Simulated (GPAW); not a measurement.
# The basis that the transmission of a carbon nanotube (5, 5); one C replaced by Si needs, part 3 of 3

Wanted: the zero-bias transmission of a carbon nanotube (5, 5); one C replaced by Si on a ladder of levels, with run times.

GPAW 26.7.0; GPAW LCAO, PAW setups; Landauer transmission from Green's functions with principal layers (ASE), zero bias.

So far, transmission at the Fermi level (one spin): step 2 (single-zeta polarised basis, PBE, GPAW) 1.97; step 3 (basis sz(dzp), PBE, GPAW) 1.98; step 4 (LDA) 1.97.

### Step 7. Potential alignment off

Without the shift, lead and junction are matched by their Fermi levels alone.

This step: GPAW LCAO, PAW setups; Landauer transmission from Green's functions with principal layers (ASE), zero bias (GPAW 26.7.0).

Contents of run.py:

```python
import json
import numpy as np
from ase import Atoms
from ase.transport.calculators import TransportCalculator
from gpaw import GPAW, FermiDirac
from gpaw.lcao.tools import get_lcao_hamiltonian
from scipy.linalg import eigh

# The junction with lead layers at both ends, along the third cell vector
device = Atoms(
    ['C', 'C', 'C', 'C', 'C', 'C', 'C', 'C', 'C', 'C', 'C', 'C', 'C', 'C', 'C', 'C', 'C', 'C', 'C', 'C', 'C', 'C', 'C', 'C', 'C', 'C', 'C', 'C', 'C', 'C', 'C', 'C', 'C', 'C', 'C', 'C', 'C', 'C', 'C', 'C', 'C', 'C', 'C', 'C', 'C', 'C', 'C', 'C', 'C', 'C', 'C', 'C', 'C', 'C', 'C', 'C', 'C', 'C', 'C', 'C', 'C', 'C', 'C', 'C', 'C', 'C', 'C', 'C', 'C', 'C', 'C', 'C', 'C', 'C', 'C', 'C', 'C', 'C', 'C', 'C', 'C', 'C', 'C', 'C', 'C', 'C', 'C', 'C', 'C', 'C', 'C', 'C', 'C', 'C', 'C', 'C', 'C', 'C', 'C', 'C', 'C', 'C', 'C', 'C', 'C', 'C', 'C', 'C', 'C', 'C', 'C', 'C', 'C', 'Si', 'C', 'C', 'C', 'C', 'C', 'C', 'C', 'C', 'C', 'C', 'C', 'C', 'C', 'C', 'C', 'C', 'C', 'C', 'C', 'C', 'C', 'C', 'C', 'C', 'C', 'C', 'C', 'C', 'C', 'C', 'C', 'C', 'C', 'C', 'C', 'C', 'C', 'C', 'C', 'C', 'C', 'C', 'C', 'C', 'C', 'C', 'C', 'C', 'C', 'C', 'C', 'C', 'C', 'C', 'C', 'C', 'C', 'C', 'C', 'C', 'C', 'C', 'C', 'C', 'C', 'C', 'C', 'C', 'C', 'C', 'C', 'C', 'C', 'C', 'C', 'C', 'C', 'C', 'C', 'C', 'C', 'C', 'C', 'C', 'C', 'C', 'C', 'C', 'C', 'C', 'C', 'C', 'C', 'C', 'C', 'C', 'C', 'C', 'C', 'C', 'C', 'C', 'C', 'C', 'C', 'C', 'C', 'C', 'C', 'C', 'C', 'C', 'C', 'C', 'C', 'C', 'C', 'C', 'C', 'C', 'C', 'C', 'C', 'C', 'C', 'C'],
    positions=[
        [4.07408, 8.09482, 0.61488],
        [4.64743, 9.38259, 0.61488],
        [4.64743, 5.39741, 0.61488],
        [5.69500, 4.45417, 0.61488],
        [7.03565, 10.76143, 0.61488],
        [8.43757, 10.61408, 0.61488],
        [8.43757, 4.16592, 0.61488],
        [9.65835, 4.87074, 0.61488],
        [10.48692, 8.76884, 0.61488],
        [10.78000, 7.39000, 0.61488],
        [4.00000, 7.39000, 1.84463],
        [4.29308, 6.01116, 1.84463],
        [5.12165, 9.90926, 1.84463],
        [6.34243, 10.61408, 1.84463],
        [6.34243, 4.16592, 1.84463],
        [7.74435, 4.01857, 1.84463],
        [9.08500, 10.32583, 1.84463],
        [10.13257, 9.38259, 1.84463],
        [10.13257, 5.39741, 1.84463],
        [10.70592, 6.68518, 1.84463],
        [4.07408, 8.09482, 3.07439],
        [4.64743, 9.38259, 3.07439],
        [4.64743, 5.39741, 3.07439],
        [5.69500, 4.45417, 3.07439],
        [7.03565, 10.76143, 3.07439],
        [8.43757, 10.61408, 3.07439],
        [8.43757, 4.16592, 3.07439],
        [9.65835, 4.87074, 3.07439],
        [10.48692, 8.76884, 3.07439],
        [10.78000, 7.39000, 3.07439],
[... 204 atom lines left out ...]
        [6.34243, 4.16592, 28.89927],
        [7.74435, 4.01857, 28.89927],
        [9.08500, 10.32583, 28.89927],
        [10.13257, 9.38259, 28.89927],
        [10.13257, 5.39741, 28.89927],
        [10.70592, 6.68518, 28.89927]],
    cell=[[14.78, 0.0, 0.0], [0.0, 14.78, 0.0], [0.0, 0.0, 29.51415]],
    pbc=True)

# One principal layer of the lead: the first 60 atoms of the device
lead = Atoms(
    ['C', 'C', 'C', 'C', 'C', 'C', 'C', 'C', 'C', 'C', 'C', 'C', 'C', 'C', 'C', 'C', 'C', 'C', 'C', 'C', 'C', 'C', 'C', 'C', 'C', 'C', 'C', 'C', 'C', 'C', 'C', 'C', 'C', 'C', 'C', 'C', 'C', 'C', 'C', 'C', 'C', 'C', 'C', 'C', 'C', 'C', 'C', 'C', 'C', 'C', 'C', 'C', 'C', 'C', 'C', 'C', 'C', 'C', 'C', 'C'],
    positions=[
        [4.07408, 8.09482, 0.61488],
        [4.64743, 9.38259, 0.61488],
        [4.64743, 5.39741, 0.61488],
        [5.69500, 4.45417, 0.61488],
        [7.03565, 10.76143, 0.61488],
        [8.43757, 10.61408, 0.61488],
        [8.43757, 4.16592, 0.61488],
        [9.65835, 4.87074, 0.61488],
        [10.48692, 8.76884, 0.61488],
        [10.78000, 7.39000, 0.61488],
        [4.00000, 7.39000, 1.84463],
        [4.29308, 6.01116, 1.84463],
        [5.12165, 9.90926, 1.84463],
        [6.34243, 10.61408, 1.84463],
        [6.34243, 4.16592, 1.84463],
        [7.74435, 4.01857, 1.84463],
        [9.08500, 10.32583, 1.84463],
        [10.13257, 9.38259, 1.84463],
        [10.13257, 5.39741, 1.84463],
        [10.70592, 6.68518, 1.84463],
        [4.07408, 8.09482, 3.07439],
        [4.64743, 9.38259, 3.07439],
        [4.64743, 5.39741, 3.07439],
        [5.69500, 4.45417, 3.07439],
        [7.03565, 10.76143, 3.07439],
        [8.43757, 10.61408, 3.07439],
        [8.43757, 4.16592, 3.07439],
        [9.65835, 4.87074, 3.07439],
        [10.48692, 8.76884, 3.07439],
        [10.78000, 7.39000, 3.07439],
        [4.00000, 7.39000, 4.30415],
        [4.29308, 6.01116, 4.30415],
        [5.12165, 9.90926, 4.30415],
        [6.34243, 10.61408, 4.30415],
        [6.34243, 4.16592, 4.30415],
        [7.74435, 4.01857, 4.30415],
        [9.08500, 10.32583, 4.30415],
        [10.13257, 9.38259, 4.30415],
        [10.13257, 5.39741, 4.30415],
        [10.70592, 6.68518, 4.30415],
        [4.07408, 8.09482, 5.53390],
        [4.64743, 9.38259, 5.53390],
        [4.64743, 5.39741, 5.53390],
        [5.69500, 4.45417, 5.53390],
        [7.03565, 10.76143, 5.53390],
        [8.43757, 10.61408, 5.53390],
        [8.43757, 4.16592, 5.53390],
        [9.65835, 4.87074, 5.53390],
        [10.48692, 8.76884, 5.53390],
        [10.78000, 7.39000, 5.53390],
        [4.00000, 7.39000, 6.76366],
        [4.29308, 6.01116, 6.76366],
        [5.12165, 9.90926, 6.76366],
        [6.34243, 10.61408, 6.76366],
        [6.34243, 4.16592, 6.76366],
        [7.74435, 4.01857, 6.76366],
        [9.08500, 10.32583, 6.76366],
        [10.13257, 9.38259, 6.76366],
        [10.13257, 5.39741, 6.76366],
        [10.70592, 6.68518, 6.76366]],
    cell=[[14.78, 0.0, 0.0], [0.0, 14.78, 0.0], [0.0, 0.0, 7.37854]],
    pbc=True)

settings = dict(mode='lcao', basis='szp(dzp)', xc='PBE', h=0.2,
                occupations=FermiDirac(0.1), maxiter=250,
                mixer=dict(beta=0.1, nmaxold=8, weight=100.0),
                convergence=dict(density=0.0001))
energies = np.arange(-2, 2 + 1e-9, 0.05)
eta = 0.0001
n1, n2 = 1, 1
# k and -k transmit alike, so half of the mesh across the current serves
mesh = [(i, j) for i in range(n1) for j in range(n2) if (i, j) <= (-i % n1, -j % n2)]
weights = np.array([1 if (i, j) == (-i % n1, -j % n2) else 2 for i, j in mesh]) / (n1 * n2)


def ground_state(atoms, size, txt):
    atoms.calc = GPAW(kpts={'size': size, 'gamma': True}, symmetry={'tolerance': 1e-3}, txt=txt, **settings)
    atoms.get_potential_energy()
    return atoms.calc.get_fermi_level()


def blocks(atoms, fermi, points, nz, cells):
    """H - E_F S and S between cell 0 and the cells above it, at each point across the current."""
    kz = np.arange(nz) / nz
    calc = atoms.calc.fixed_density(kpts=[(*k, z) for k in points for z in kz], symmetry='off', txt=None)
    H, S = get_lcao_hamiltonian(calc)
    H = (H - fermi * S).reshape(len(H), len(points), nz, *S.shape[1:])
    S = S.reshape(H.shape[1:])
    phases = [np.exp(-2j * np.pi * kz * R) / nz for R in cells]
    return [(np.einsum('skzij,z->ksij', H, p), np.einsum('kzij,z->kij', S, p)) for p in phases]


def pair(a, b):
    return np.block([[a, b], [b.T.conj(), a]])


def count_channels(h, s, cells, nk=240):
    """Half the number of times that the lead's bands cross each energy, unfolded to its shortest repeat."""
    b = len(h) // cells
    bands = []
    for k in (np.arange(nk + 1) + 0.5) / nk:
        hk, sk = h[:b, :b].copy(), s[:b, :b].copy()
        for R in range(1, cells):
            phase, block = np.exp(2j * np.pi * k * R), slice(R * b, (R + 1) * b)
            hk += h[:b, block] * phase + (h[:b, block] * phase).T.conj()
            sk += s[:b, block] * phase + (s[:b, block] * phase).T.conj()
        w, u = eigh(sk)
        x = u[:, w > 1e-5] / w[w > 1e-5]**0.5  # drop near-dependent combinations
        bands.append(np.r_[eigh(x.T.conj() @ hk @ x, eigvals_only=True), [1e9] * (w <= 1e-5).sum()])
    below = np.array(bands)[:, :, None] < energies
    return (below[1:] != below[:-1]).sum((0, 1)) / 2


fermi_lead = ground_state(lead, (1, 1, 15), 'lead.txt')
fermi_device = ground_state(device, (1, 1, 3), 'device.txt')
T, channels, eigen, tail, misfit, shifts = [], [], [], 0.0, 0.0, []
for first in range(0, len(mesh), 1):
    points = [(i / n1, j / n2) for i, j in mesh[first:first + 1]]
    (H0k, S0k), (H1k, S1k), (H2k, _) = blocks(lead, fermi_lead, points, 5, range(3))
    [(Hk, Sk)] = blocks(device, fermi_device, points, 2, [0])
    tail = max(tail, abs(H2k).max())
    for H0, S0, H1, S1, H, S in zip(H0k, S0k, H1k, S1k, Hk, Sk):
        n = len(S0)
        # Lead and device are aligned by their Fermi levels alone
        shift = 0.0
        shifts.append(shift)
        misfit = max(misfit, abs(H[:, :n, :n] - H0 - shift * S0).max())
        Tk, Ck, Ek = [], [], []
        for s in range(len(H)):
            t = s % len(H0)  # a lead without moments serves both spins
            h1, s1 = pair(H0[t] + shift * S0, H1[t] + shift * S1), pair(S0, S1)
            leads = dict(h1=h1, s1=s1, energies=energies, eta=eta, eta1=eta, eta2=eta)
            calc = TransportCalculator(h=H[s], s=S, eigenchannels=3, **leads)
            Tk.append(calc.get_transmission())
            Ek.append(np.sort(calc.eigenchannels_ne, axis=0)[::-1])
            Ck.append(count_channels(h1, s1, 6))
        T.append(Tk)
        channels.append(Ck)
        eigen.append(Ek)
T, channels = np.array(T), np.array(channels)
mean, open_channels = np.einsum('kse,k->se', T, weights), np.einsum('kse,k->se', channels, weights)

print(f'basis functions: device {len(S)}, principal layer {n}')
print(f'Fermi level: lead {fermi_lead:.4f} eV, device {fermi_device:.4f} eV; lead shifted by {np.mean(shifts):.4f} eV')
print(f'largest coupling past the next layer {tail:.2e} eV, largest misfit of the first layer {misfit:.3f} eV')
print('  E-E_F (eV)   ' + 'T (one spin)  channels')
for e, t, c in zip(energies, mean.T, open_channels.T):
    print(f'{e:10.3f}  ', *[f'{x:11.4e}' for x in t], *[f'{x:9.4f}' for x in c])

kT = 8.617333e-5 * 500
fine = np.linspace(energies[0], energies[-1], 4001)
both = np.exp(np.interp(fine, energies, np.log(np.maximum(mean.sum(0) * 2 / len(mean), 1e-30))))
fermi = lambda mu: 1 / (1 + np.exp(np.clip((fine - mu) / kT, -200, 200)))
slope = fermi(0) * (1 - fermi(0)) / kT
G = np.trapezoid(both * slope, fine) / 2
seebeck = -np.trapezoid(both * slope * fine, fine) / (2 * G * 500) * 1e6
print(f'conductance at 500 K: {G:.5g} G0 a cell; thermopower {seebeck:.4g} uV/K')
bias = [0.1, 0.2, 0.5, 1.0, 1.5, 2.0]
current = [38.74 * np.trapezoid(both * (fermi(V / 2) - fermi(-V / 2)), fine) for V in bias]
for V, I in zip(bias, current):
    print(f'current from the zero-bias T(E) at {V} V: {I:.5g} uA')
zero = abs(energies).argmin()
json.dump(dict(energies=energies.tolist(), T=mean.tolist(), channels=open_channels.tolist(), G=G, seebeck=seebeck,
               bias=bias, current=current, tail=tail, misfit=misfit, shift=np.mean(shifts), n_device=len(S), n_lead=n,
               fermi=[fermi_lead, fermi_device], energy=device.get_potential_energy(),
               moments=device.get_magnetic_moments().tolist(), mesh=mesh, weights=weights.tolist(),
               T_k=T[:, :, zero].tolist(), eigen=np.array(eigen[0]).tolist()), open('result.json', 'w'))
```

On the command line:

```
OMP_NUM_THREADS=1 OPENBLAS_NUM_THREADS=1 python run.py
```

Output:

```text
basis functions: device 2160, principal layer 540
Fermi level: lead -2.5830 eV, device -2.5465 eV; lead shifted by 0.0000 eV
largest coupling past the next layer 4.46e-15 eV, largest misfit of the first layer 0.019 eV
  E-E_F (eV)   T (one spin)  [channel counts left out]
    -2.000    4.8061e+00
    -1.950    4.8353e+00
    -1.900    4.8900e+00
    -1.850    5.3252e+00
    -1.800    5.4299e+00
    -1.750    5.4645e+00
    -1.700    5.4748e+00
    -1.650    5.4669e+00
    -1.600    5.4383e+00
    -1.550    5.3756e+00
    -1.500    5.2275e+00
    -1.450    4.4869e+00
    -1.400    1.0240e+00
    -1.350    1.7276e+00
    -1.300    1.8483e+00
    -1.250    1.8900e+00
[...]
1.650    8.5509e+00
     1.700    7.9383e+00
     1.750    8.0840e+00
     1.800    8.1720e+00
     1.850    8.2254e+00
     1.900    8.2608e+00
     1.950    8.2855e+00
     2.000    8.3030e+00
conductance at 500 K: 1.932 G0 a cell; thermopower -0.03377 uV/K
current from the zero-bias T(E) at 0.1 V: 14.995 uA
current from the zero-bias T(E) at 0.2 V: 30.096 uA
current from the zero-bias T(E) at 0.5 V: 75.776 uA
current from the zero-bias T(E) at 1.0 V: 152 uA
current from the zero-bias T(E) at 1.5 V: 228.09 uA
current from the zero-bias T(E) at 2.0 V: 304.1 uA
```

It took 64 min on 1 thread of Arm Neoverse V2, shared host; peak memory 4.7 GiB.

This step gave:

* conductance: 1.932 G₀
* largest coupling past the next principal layer: 4.46e-15 eV
* largest misfit of the first principal layer: 0.01903 eV
* shift that aligns the lead: 0 eV
* transmission at the Fermi level (one spin): 1.833

One spin. Transmission, zone mean against energy, zero at the Fermi level:

```csv
energy (eV),"transmission, zone mean"
-2.0000,4.81
-1.7500,5.46
-1.7000,5.47
-1.5000,5.23
-1.2500,1.89
-1.0000,1.94
-0.7500,1.96
-0.5000,1.96
-0.2500,1.97
0.0000,1.83
0.2500,1.97
0.5000,1.97
0.7500,1.97
1.0000,1.96
1.2500,4.83
1.4000,8.91
1.5000,8.93
1.7500,8.08
2.0000,8.30
```

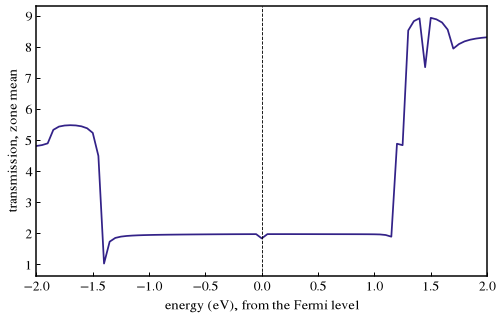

Transmission, zone mean against energy.

Not self-consistent under bias; the bias window is split evenly. Current through one cell, from the zero-bias transmission against bias:

```csv
bias (V),"current through one cell, from the zero-bias transmission (μA)"
0.100,15.0
0.200,30.1
0.500,75.8
1.000,152
1.500,228
2.000,304
```

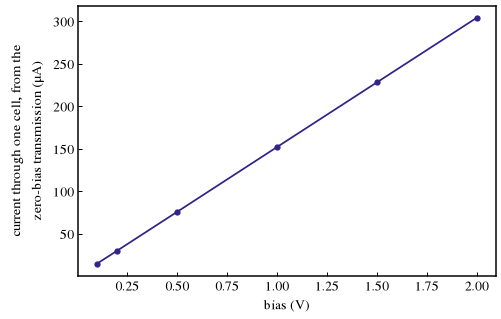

Current through one cell, from the zero-bias transmission, plotted against bias.

Table of transmission of the three most open eigenchannels by energy, zero at the Fermi level:

```csv
energy (eV),channel 1,channel 2,channel 3
-2.0000,0.999,0.999,0.997
-1.7500,0.999,0.998,0.997
-1.5000,0.999,0.996,0.988
-1.2500,0.998,0.892,1.9e-10
-1.0000,0.998,0.945,1.4e-12
-0.7500,0.998,0.958,0
-0.5000,0.998,0.965,0
-0.2500,0.998,0.970,0
0.0000,0.969,0.864,0
0.2500,0.998,0.973,0
0.5000,0.997,0.973,0
0.7500,0.995,0.974,3.0e-12
1.0000,0.988,0.976,5.8e-10
1.2500,0.999,0.996,0.995
1.5000,0.999,0.998,0.998
1.7500,0.999,0.999,0.998
2.0000,0.999,0.999,0.999
```

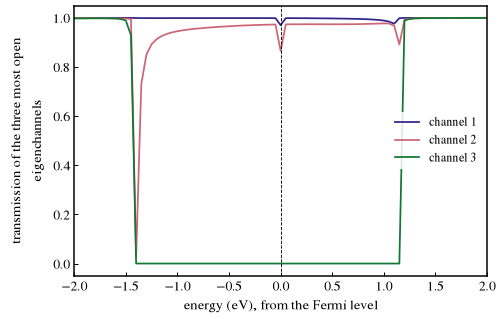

Transmission of the three most open eigenchannels, plotted against energy.

The conductance, 1.93 G₀, lies 1.9 % below that of the szp run.

### Step 8. Results

```yaml
conductance: 1.97 G₀
transmission_at_the_fermi_level_mean_of_the_spins: 1.97
thermopower: about 0 (under 1.5 μV/K)
```

**Reading.** In the szp basis the junction conducts 1.97 G₀ at 500 K, with T = 1.97 a spin at the Fermi level; the sz basis reaches that conductance within 10 %. At the Fermi level two eigenchannels carry the current (1.00 and 0.97). Measured against the first run (szp), the nearest curve is that of szp-LDA (r.m.s. 0.060) and the farthest that of sz (1.3). Over the compared runs wall time goes from 451 s (sz) to 3944 s (szp-LDA), on a shared host. The geometry was built from estimated bond lengths and not relaxed, so the numbers describe this model structure. The currents use the zero-bias T(E) throughout, which holds only while the bias is small against the distance to the nearest feature.

[Logs are printed without paths, hosts, clocks, repeated set-up lines and the standing remarks that a program may print on its own settings, such as how far it seeks lower states.]

[Hosts, paths, dates, database ids (printed as entryN), source tags and the programs' standing remarks are cut or masked in the printed files.]
